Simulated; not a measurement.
**Molecular dynamics, with input and output: Si3N3H13 (part 2 of 5)**

Continued. System: Si3N3H13. Method: RKS PBE/def2-SVP. It belongs to a series of runs on one base structure; here: dynamics from the highest image of the converged band.

Geometry of the input (Å):
```
Si 0.2057  -0.3089  0.0522
Si -0.3499  0.5395  2.9485
H  -1.8691  0.4688  3.0728
H  0.1079  0.5429  4.4052
H  -0.1409  2.0017  2.5522
H  1.5214  0.4094  0.0646
N  -1.0767  0.8611  -0.1497
H  -2.0253  0.4781  -0.2299
H  -1.0840  1.6314  0.5306
N  -0.1925  -1.3534  -1.2932
H  0.3587  -2.1828  -1.5214
H  -0.5319  -0.8982  -2.1445
N  0.7717  -1.8731  1.1592
H  0.0797  -2.6359  1.0739
Si 2.5119  -2.3966  1.0634
H  2.6689  -3.7301  1.7322
H  2.8959  -2.4872  -0.3845
H  3.3031  -1.3408  1.7674
H  0.5157  -1.2832  2.0575
```

### What the program printed, continued
```
md step   110: t =    55.00 fs  T =   291.3 K  F+E_penalty+E_count = -28285.53828866 eV  E_kin = 0.640103 eV  conserved = -28284.89818527 eV  (31 SCF iters)
md step   111: t =    55.50 fs  T =   291.4 K  F+E_penalty+E_count = -28285.53834198 eV  E_kin = 0.640257 eV  conserved = -28284.89808479 eV  (31 SCF iters)
md step   112: t =    56.00 fs  T =   291.6 K  F+E_penalty+E_count = -28285.53888337 eV  E_kin = 0.640834 eV  conserved = -28284.89804970 eV  (31 SCF iters)
md step   113: t =    56.50 fs  T =   292.3 K  F+E_penalty+E_count = -28285.54046378 eV  E_kin = 0.642378 eV  conserved = -28284.89808563 eV  (31 SCF iters)
md step   114: t =    57.00 fs  T =   293.3 K  F+E_penalty+E_count = -28285.54257571 eV  E_kin = 0.644425 eV  conserved = -28284.89815095 eV  (31 SCF iters)
md step   115: t =    57.50 fs  T =   294.0 K  F+E_penalty+E_count = -28285.54430149 eV  E_kin = 0.646120 eV  conserved = -28284.89818138 eV  (31 SCF iters)
md step   116: t =    58.00 fs  T =   294.5 K  F+E_penalty+E_count = -28285.54523728 eV  E_kin = 0.647087 eV  conserved = -28284.89815064 eV  (31 SCF iters)
md step   117: t =    58.50 fs  T =   294.8 K  F+E_penalty+E_count = -28285.54585726 eV  E_kin = 0.647757 eV  conserved = -28284.89809980 eV  (31 SCF iters)
md step   118: t =    59.00 fs  T =   295.3 K  F+E_penalty+E_count = -28285.54691896 eV  E_kin = 0.648822 eV  conserved = -28284.89809679 eV  (33 SCF iters)
md step   119: t =    59.50 fs  T =   295.9 K  F+E_penalty+E_count = -28285.54848751 eV  E_kin = 0.650323 eV  conserved = -28284.89816501 eV  (31 SCF iters)
md step   120: t =    60.00 fs  T =   296.4 K  F+E_penalty+E_count = -28285.54961811 eV  E_kin = 0.651367 eV  conserved = -28284.89825091 eV  (32 SCF iters)
md step   121: t =    60.50 fs  T =   296.2 K  F+E_penalty+E_count = -28285.54911099 eV  E_kin = 0.650834 eV  conserved = -28284.89827650 eV  (32 SCF iters)
md step   122: t =    61.00 fs  T =   295.1 K  F+E_penalty+E_count = -28285.54662691 eV  E_kin = 0.648415 eV  conserved = -28284.89821228 eV  (32 SCF iters)
md step   123: t =    61.50 fs  T =   293.5 K  F+E_penalty+E_count = -28285.54312227 eV  E_kin = 0.645022 eV  conserved = -28284.89810036 eV  (32 SCF iters)
md step   124: t =    62.00 fs  T =   292.3 K  F+E_penalty+E_count = -28285.54027048 eV  E_kin = 0.642265 eV  conserved = -28284.89800547 eV  (33 SCF iters)
md step   125: t =    62.50 fs  T =   292.0 K  F+E_penalty+E_count = -28285.53950395 eV  E_kin = 0.641541 eV  conserved = -28284.89796297 eV  (32 SCF iters)
md step   126: t =    63.00 fs  T =   292.9 K  F+E_penalty+E_count = -28285.54149475 eV  E_kin = 0.643537 eV  conserved = -28284.89795796 eV  (32 SCF iters)
md step   127: t =    63.50 fs  T =   295.1 K  F+E_penalty+E_count = -28285.54635892 eV  E_kin = 0.648406 eV  conserved = -28284.89795279 eV  (32 SCF iters)
md step   128: t =    64.00 fs  T =   298.7 K  F+E_penalty+E_count = -28285.55420274 eV  E_kin = 0.656278 eV  conserved = -28284.89792495 eV  (32 SCF iters)
md step   129: t =    64.50 fs  T =   303.8 K  F+E_penalty+E_count = -28285.56547353 eV  E_kin = 0.667592 eV  conserved = -28284.89788137 eV  (31 SCF iters)
md step   130: t =    65.00 fs  T =   310.8 K  F+E_penalty+E_count = -28285.58085390 eV  E_kin = 0.682997 eV  conserved = -28284.89785711 eV  (31 SCF iters)
md step   131: t =    65.50 fs  T =   319.8 K  F+E_penalty+E_count = -28285.60073210 eV  E_kin = 0.702837 eV  conserved = -28284.89789554 eV  (31 SCF iters)
md step   132: t =    66.00 fs  T =   330.6 K  F+E_penalty+E_count = -28285.62454445 eV  E_kin = 0.726526 eV  conserved = -28284.89801810 eV  (31 SCF iters)
md step   133: t =    66.50 fs  T =   342.3 K  F+E_penalty+E_count = -28285.65046867 eV  E_kin = 0.752274 eV  conserved = -28284.89819458 eV  (31 SCF iters)
md step   134: t =    67.00 fs  T =   353.8 K  F+E_penalty+E_count = -28285.67586865 eV  E_kin = 0.777515 eV  conserved = -28284.89835383 eV  (31 SCF iters)
md step   135: t =    67.50 fs  T =   364.0 K  F+E_penalty+E_count = -28285.69831469 eV  E_kin = 0.799874 eV  conserved = -28284.89844023 eV  (31 SCF iters)
md step   136: t =    68.00 fs  T =   372.2 K  F+E_penalty+E_count = -28285.71638868 eV  E_kin = 0.817932 eV  conserved = -28284.89845671 eV  (31 SCF iters)
md step   137: t =    68.50 fs  T =   378.3 K  F+E_penalty+E_count = -28285.72964646 eV  E_kin = 0.831194 eV  conserved = -28284.89845212 eV  (31 SCF iters)
md step   138: t =    69.00 fs  T =   382.0 K  F+E_penalty+E_count = -28285.73796796 eV  E_kin = 0.839515 eV  conserved = -28284.89845307 eV  (31 SCF iters)
md step   139: t =    69.50 fs  T =   383.5 K  F+E_penalty+E_count = -28285.74118229 eV  E_kin = 0.842745 eV  conserved = -28284.89843769 eV  (31 SCF iters)
md step   140: t =    70.00 fs  T =   382.7 K  F+E_penalty+E_count = -28285.73940014 eV  E_kin = 0.841036 eV  conserved = -28284.89836381 eV  (31 SCF iters)
md step   141: t =    70.50 fs  T =   380.2 K  F+E_penalty+E_count = -28285.73362735 eV  E_kin = 0.835405 eV  conserved = -28284.89822197 eV  (31 SCF iters)
md step   142: t =    71.00 fs  T =   376.7 K  F+E_penalty+E_count = -28285.72590711 eV  E_kin = 0.827854 eV  conserved = -28284.89805273 eV  (31 SCF iters)
md step   143: t =    71.50 fs  T =   373.5 K  F+E_penalty+E_count = -28285.71874939 eV  E_kin = 0.820835 eV  conserved = -28284.89791458 eV  (31 SCF iters)
md step   144: t =    72.00 fs  T =   371.5 K  F+E_penalty+E_count = -28285.71426717 eV  E_kin = 0.816420 eV  conserved = -28284.89784697 eV  (31 SCF iters)
md step   145: t =    72.50 fs  T =   371.2 K  F+E_penalty+E_count = -28285.71356089 eV  E_kin = 0.815704 eV  conserved = -28284.89785695 eV  (31 SCF iters)
md step   146: t =    73.00 fs  T =   372.5 K  F+E_penalty+E_count = -28285.71656274 eV  E_kin = 0.818631 eV  conserved = -28284.89793129 eV  (33 SCF iters)
md step   147: t =    73.50 fs  T =   375.1 K  F+E_penalty+E_count = -28285.72221450 eV  E_kin = 0.824167 eV  conserved = -28284.89804719 eV  (31 SCF iters)
md step   148: t =    74.00 fs  T =   378.0 K  F+E_penalty+E_count = -28285.72882138 eV  E_kin = 0.830647 eV  conserved = -28284.89817413 eV  (31 SCF iters)
md step   149: t =    74.50 fs  T =   380.6 K  F+E_penalty+E_count = -28285.73452648 eV  E_kin = 0.836249 eV  conserved = -28284.89827785 eV  (31 SCF iters)
md step   150: t =    75.00 fs  T =   382.0 K  F+E_penalty+E_count = -28285.73783515 eV  E_kin = 0.839503 eV  conserved = -28284.89833184 eV  (31 SCF iters)
md step   151: t =    75.50 fs  T =   382.1 K  F+E_penalty+E_count = -28285.73801246 eV  E_kin = 0.839682 eV  conserved = -28284.89833000 eV  (31 SCF iters)
md step   152: t =    76.00 fs  T =   380.9 K  F+E_penalty+E_count = -28285.73517580 eV  E_kin = 0.836889 eV  conserved = -28284.89828659 eV  (32 SCF iters)
md step   153: t =    76.50 fs  T =   378.6 K  F+E_penalty+E_count = -28285.73008465 eV  E_kin = 0.831859 eV  conserved = -28284.89822569 eV  (31 SCF iters)
md step   154: t =    77.00 fs  T =   375.7 K  F+E_penalty+E_count = -28285.72377112 eV  E_kin = 0.825598 eV  conserved = -28284.89817322 eV  (32 SCF iters)
md step   155: t =    77.50 fs  T =   372.7 K  F+E_penalty+E_count = -28285.71711144 eV  E_kin = 0.818955 eV  conserved = -28284.89815659 eV  (33 SCF iters)
md step   156: t =    78.00 fs  T =   369.6 K  F+E_penalty+E_count = -28285.71038667 eV  E_kin = 0.812194 eV  conserved = -28284.89819262 eV  (32 SCF iters)
md step   157: t =    78.50 fs  T =   366.2 K  F+E_penalty+E_count = -28285.70305436 eV  E_kin = 0.804794 eV  conserved = -28284.89826073 eV  (32 SCF iters)
md step   158: t =    79.00 fs  T =   362.1 K  F+E_penalty+E_count = -28285.69408539 eV  E_kin = 0.795782 eV  conserved = -28284.89830315 eV  (32 SCF iters)
md step   159: t =    79.50 fs  T =   357.0 K  F+E_penalty+E_count = -28285.68284735 eV  E_kin = 0.784584 eV  conserved = -28284.89826336 eV  (32 SCF iters)
md step   160: t =    80.00 fs  T =   351.2 K  F+E_penalty+E_count = -28285.66993764 eV  E_kin = 0.771800 eV  conserved = -28284.89813777 eV  (33 SCF iters)
md step   161: t =    80.50 fs  T =   345.5 K  F+E_penalty+E_count = -28285.65724224 eV  E_kin = 0.759259 eV  conserved = -28284.89798371 eV  (32 SCF iters)
md step   162: t =    81.00 fs  T =   341.0 K  F+E_penalty+E_count = -28285.64709259 eV  E_kin = 0.749215 eV  conserved = -28284.89787747 eV  (32 SCF iters)
md step   163: t =    81.50 fs  T =   338.2 K  F+E_penalty+E_count = -28285.64110894 eV  E_kin = 0.743244 eV  conserved = -28284.89786485 eV  (31 SCF iters)
md step   164: t =    82.00 fs  T =   337.5 K  F+E_penalty+E_count = -28285.63948236 eV  E_kin = 0.741541 eV  conserved = -28284.89794104 eV  (32 SCF iters)
md step   165: t =    82.50 fs  T =   338.1 K  F+E_penalty+E_count = -28285.64100723 eV  E_kin = 0.742939 eV  conserved = -28284.89806788 eV  (32 SCF iters)
md step   166: t =    83.00 fs  T =   339.2 K  F+E_penalty+E_count = -28285.64362175 eV  E_kin = 0.745412 eV  conserved = -28284.89820944 eV  (32 SCF iters)
md step   167: t =    83.50 fs  T =   339.8 K  F+E_penalty+E_count = -28285.64501036 eV  E_kin = 0.746673 eV  conserved = -28284.89833702 eV  (33 SCF iters)
md step   168: t =    84.00 fs  T =   338.9 K  F+E_penalty+E_count = -28285.64309841 eV  E_kin = 0.744674 eV  conserved = -28284.89842405 eV  (33 SCF iters)
md step   169: t =    84.50 fs  T =   335.9 K  F+E_penalty+E_count = -28285.63651198 eV  E_kin = 0.738074 eV  conserved = -28284.89843812 eV  (32 SCF iters)
md step   170: t =    85.00 fs  T =   330.7 K  F+E_penalty+E_count = -28285.62511905 eV  E_kin = 0.726777 eV  conserved = -28284.89834190 eV  (33 SCF iters)
md step   171: t =    85.50 fs  T =   324.2 K  F+E_penalty+E_count = -28285.61057668 eV  E_kin = 0.712456 eV  conserved = -28284.89812035 eV  (32 SCF iters)
md step   172: t =    86.00 fs  T =   318.0 K  F+E_penalty+E_count = -28285.59649552 eV  E_kin = 0.698682 eV  conserved = -28284.89781309 eV  (32 SCF iters)
md step   173: t =    86.50 fs  T =   314.1 K  F+E_penalty+E_count = -28285.58774064 eV  E_kin = 0.690210 eV  conserved = -28284.89753017 eV  (33 SCF iters)
md step   174: t =    87.00 fs  T =   314.6 K  F+E_penalty+E_count = -28285.58871331 eV  E_kin = 0.691304 eV  conserved = -28284.89740952 eV  (32 SCF iters)
md step   175: t =    87.50 fs  T =   320.2 K  F+E_penalty+E_count = -28285.60125825 eV  E_kin = 0.703724 eV  conserved = -28284.89753466 eV  (32 SCF iters)
md step   176: t =    88.00 fs  T =   330.2 K  F+E_penalty+E_count = -28285.62344422 eV  E_kin = 0.725579 eV  conserved = -28284.89786498 eV  (33 SCF iters)
md step   177: t =    88.50 fs  T =   342.2 K  F+E_penalty+E_count = -28285.65019442 eV  E_kin = 0.751942 eV  conserved = -28284.89825215 eV  (33 SCF iters)
md step   178: t =    89.00 fs  T =   353.6 K  F+E_penalty+E_count = -28285.67551317 eV  E_kin = 0.776976 eV  conserved = -28284.89853692 eV  (32 SCF iters)
md step   179: t =    89.50 fs  T =   362.4 K  F+E_penalty+E_count = -28285.69490456 eV  E_kin = 0.796262 eV  conserved = -28284.89864273 eV  (31 SCF iters)
md step   180: t =    90.00 fs  T =   367.7 K  F+E_penalty+E_count = -28285.70657111 eV  E_kin = 0.807969 eV  conserved = -28284.89860232 eV  (31 SCF iters)
md step   181: t =    90.50 fs  T =   369.8 K  F+E_penalty+E_count = -28285.71102048 eV  E_kin = 0.812523 eV  conserved = -28284.89849703 eV  (32 SCF iters)
md step   182: t =    91.00 fs  T =   369.3 K  F+E_penalty+E_count = -28285.70988172 eV  E_kin = 0.811494 eV  conserved = -28284.89838767 eV  (32 SCF iters)
md step   183: t =    91.50 fs  T =   367.1 K  F+E_penalty+E_count = -28285.70496789 eV  E_kin = 0.806684 eV  conserved = -28284.89828387 eV  (32 SCF iters)
md step   184: t =    92.00 fs  T =   364.0 K  F+E_penalty+E_count = -28285.69803068 eV  E_kin = 0.799855 eV  conserved = -28284.89817521 eV  (33 SCF iters)
md step   185: t =    92.50 fs  T =   360.8 K  F+E_penalty+E_count = -28285.69086420 eV  E_kin = 0.792804 eV  conserved = -28284.89806014 eV  (32 SCF iters)
md step   186: t =    93.00 fs  T =   358.3 K  F+E_penalty+E_count = -28285.68527192 eV  E_kin = 0.787307 eV  conserved = -28284.89796460 eV  (32 SCF iters)
md step   187: t =    93.50 fs  T =   357.1 K  F+E_penalty+E_count = -28285.68268844 eV  E_kin = 0.784766 eV  conserved = -28284.89792213 eV  (32 SCF iters)
md step   188: t =    94.00 fs  T =   357.6 K  F+E_penalty+E_count = -28285.68369131 eV  E_kin = 0.785739 eV  conserved = -28284.89795200 eV  (33 SCF iters)
md step   189: t =    94.50 fs  T =   359.4 K  F+E_penalty+E_count = -28285.68776409 eV  E_kin = 0.789729 eV  conserved = -28284.89803541 eV  (31 SCF iters)
md step   190: t =    95.00 fs  T =   362.0 K  F+E_penalty+E_count = -28285.69361200 eV  E_kin = 0.795494 eV  conserved = -28284.89811818 eV  (31 SCF iters)
md step   191: t =    95.50 fs  T =   364.9 K  F+E_penalty+E_count = -28285.70000050 eV  E_kin = 0.801864 eV  conserved = -28284.89813631 eV  (31 SCF iters)
md step   192: t =    96.00 fs  T =   368.0 K  F+E_penalty+E_count = -28285.70668095 eV  E_kin = 0.808613 eV  conserved = -28284.89806830 eV  (31 SCF iters)
md step   193: t =    96.50 fs  T =   371.7 K  F+E_penalty+E_count = -28285.71467862 eV  E_kin = 0.816715 eV  conserved = -28284.89796403 eV  (31 SCF iters)
md step   194: t =    97.00 fs  T =   376.6 K  F+E_penalty+E_count = -28285.72553130 eV  E_kin = 0.827613 eV  conserved = -28284.89791861 eV  (31 SCF iters)
md step   195: t =    97.50 fs  T =   383.1 K  F+E_penalty+E_count = -28285.73989003 eV  E_kin = 0.841893 eV  conserved = -28284.89799712 eV  (31 SCF iters)
md step   196: t =    98.00 fs  T =   390.6 K  F+E_penalty+E_count = -28285.75657140 eV  E_kin = 0.858392 eV  conserved = -28284.89817903 eV  (31 SCF iters)
md step   197: t =    98.50 fs  T =   398.0 K  F+E_penalty+E_count = -28285.77287875 eV  E_kin = 0.874508 eV  conserved = -28284.89837028 eV  (31 SCF iters)
md step   198: t =    99.00 fs  T =   403.9 K  F+E_penalty+E_count = -28285.78597115 eV  E_kin = 0.887493 eV  conserved = -28284.89847862 eV  (30 SCF iters)
md step   199: t =    99.50 fs  T =   407.6 K  F+E_penalty+E_count = -28285.79420486 eV  E_kin = 0.895726 eV  conserved = -28284.89847861 eV  (30 SCF iters)
these checks for a lower state are left out or cut short: starts, cluster_reference, orbital_swaps, neighbouring_geometries, increment
1858 factors; their error is unknown
mean field evaluation 1632: about -28285.7975 eV, gradient 1.1e-5 eV
mean field -28285.79754020 eV, -1039.4838868003 hartree, gradient 1.1e-5 eV, S^2 0.000000; 0 other end points of the search recorded, 0 dependent functions left out
the calculation of the forces begins
reference -28285.79758921 eV, -1039.4838886014 hartree; 38, 38 occupied and 123, 123 virtual orbitals, 1858 factors
1858 factors; their error is unknown
mean field -28285.79754020 eV, -1039.4838868003 hartree, gradient 1.3e-5 eV, S^2 0.000000; 1 other end points of the search recorded, 0 dependent functions left out
the calculation of the forces begins
reference -28285.79758921 eV, -1039.4838886014 hartree; 38, 38 occupied and 123, 123 virtual orbitals, 1858 factors
md step   200: t =   100.00 fs  T =   409.2 K  F+E_penalty+E_count = -28285.79754020 eV  E_kin = 0.899132 eV  conserved = -28284.89840784 eV  (33 SCF iters)
```

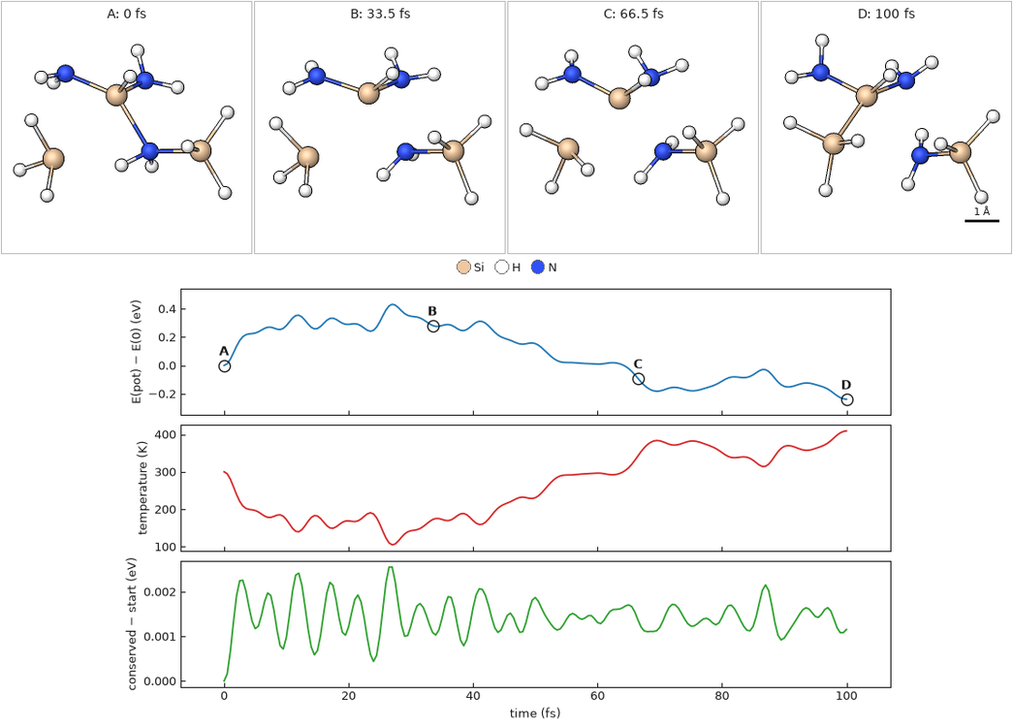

**Figure 1.** Frames of the molecular dynamics (ball-and-stick, seen at a tilt) above the curves, on which the letters mark them. The trajectory kept here has 201 frames over 100 fs. The temperature starts at 300 K, ranges from 105 to 409 K and averages 338 K over the second half. The potential energy ends 0.239 eV below its first value. The conserved quantity stays within 0.0026 eV. After an unweighted best fit of the last frame on the first, the root-mean-square displacement is 0.89 Å, and H4 has moved furthest (1.98 Å).

```
Total energy: -28285.79758921 eV, -1039.4838886014 hartree
Atom 0 at    -0.025278    -0.071519     0.307978 Å, force     1.008078     0.370151    -1.025886 eV/Å
Atom 1 at    -0.039028     0.393371     2.505520 Å, force    -0.227798     0.751894     0.944897 eV/Å
Atom 2 at    -0.643451    -0.454254     3.551281 Å, force    -0.309211    -0.380983     0.419667 eV/Å
Atom 3 at     1.382645     0.647468     2.866681 Å, force     0.343788    -0.180516     0.167841 eV/Å
Atom 4 at    -0.624751     1.791689     2.627999 Å, force    -0.153530    -0.064516     0.099056 eV/Å
Atom 5 at     1.403913     0.480642     0.209828 Å, force     0.027380     0.112410    -0.147323 eV/Å
Atom 6 at    -1.414941     0.845510    -0.184180 Å, force    -0.439177     0.832172    -0.896019 eV/Å
Atom 7 at    -1.488452     1.208284    -1.160910 Å, force    -0.008531    -0.277430     0.676743 eV/Å
Atom 8 at    -1.743187     1.561533     0.473575 Å, force    -0.102316    -0.079088    -0.081907 eV/Å
Atom 9 at     0.073869    -1.171703    -1.091472 Å, force    -1.613412    -0.140621    -0.943323 eV/Å
Atom 10 at     0.954739    -1.148119    -1.600452 Å, force     0.198717     0.072660    -0.225515 eV/Å
Atom 11 at    -0.741516    -1.068372    -1.732723 Å, force     0.637039    -0.180645     0.210405 eV/Å
Atom 12 at     0.700360    -2.288513     1.088335 Å, force     0.315685     0.279006    -0.173822 eV/Å
Atom 13 at     0.270708    -2.367085     0.146398 Å, force     0.262430    -0.153626    -0.408793 eV/Å
Atom 14 at     2.438855    -2.354396     1.268916 Å, force     0.399472    -0.363870    -0.068560 eV/Å
Atom 15 at     2.691466    -3.556321     2.143859 Å, force     0.335354     0.003486    -0.053218 eV/Å
Atom 16 at     3.054369    -2.525109    -0.132148 Å, force    -0.177611     0.118176     0.563502 eV/Å
Atom 17 at     2.982308    -1.128676     1.973997 Å, force     0.015150    -0.193886    -0.189932 eV/Å
Atom 18 at     0.101884    -2.721273     1.759977 Å, force    -0.511508    -0.524776     1.132188 eV/Å
Dipole moment:    -0.213752    -0.183924    -0.453784 e Å
```

### Trajectory as extended XYZ (Å, eV, eV/Å), 42 of the 201 frames kept, from step=0 to step=200
```
19
Properties=species:S:1:pos:R:3:forces:R:3 step=0 time_fs=0.0 energy=-28285.55879 temperature=300.0
Si    0.2057   -0.3089    0.0522    0.0240   0.0124  -0.0117
Si   -0.3499    0.5395    2.9485   -0.0049  -0.0059  -0.0041
H    -1.8691    0.4688    3.0728   -0.0029   0.0041   0.0063
H     0.1079    0.5429    4.4052    0.0018  -0.0009  -0.0016
H    -0.1409    2.0017    2.5522   -0.0015  -0.0018  -0.0034
H     1.5214    0.4094    0.0646   -0.0033  -0.0020  -0.0061
N    -1.0767    0.8611   -0.1497    0.0099  -0.0174   0.0292
H    -2.0253    0.4781   -0.2299    0.0008   0.0006  -0.0039
H    -1.0840    1.6314    0.5306   -0.0052  -0.0002  -0.0053
N    -0.1925   -1.3534   -1.2932   -0.0169  -0.0031  -0.0068
H     0.3587   -2.1828   -1.5214    0.0104   0.0007   0.0067
H    -0.5319   -0.8982   -2.1445    0.0011   0.0034  -0.0022
N     0.7717   -1.8731    1.1592   -0.0290   0.0069  -0.0150
H     0.0797   -2.6359    1.0739    0.0049  -0.0066  -0.0049
Si    2.5119   -2.3966    1.0634    0.0010   0.0004   0.0058
H     2.6689   -3.7301    1.7322   -0.0030   0.0011   0.0004
H     2.8959   -2.4872   -0.3845   -0.0008  -0.0016   0.0000
H     3.3031   -1.3408    1.7674   -0.0006  -0.0002   0.0000
H     0.5157   -1.2832    2.0575    0.0143   0.0103   0.0166
```

The PBE/def2-SVP dynamics run behind this (19 atoms in its input) took 13 min (wall time) on 4 threads of Intel Xeon Platinum 8259CL (Skylake/Cascade Lake), with a peak memory of 0.28 GiB. Command: `dft run input.yaml --threads 4 --pin off --max-ram 5120MiB --backend cpu --events-out ev --progress --plain --runs-dir out`. The host was shared, and the program was a development build.
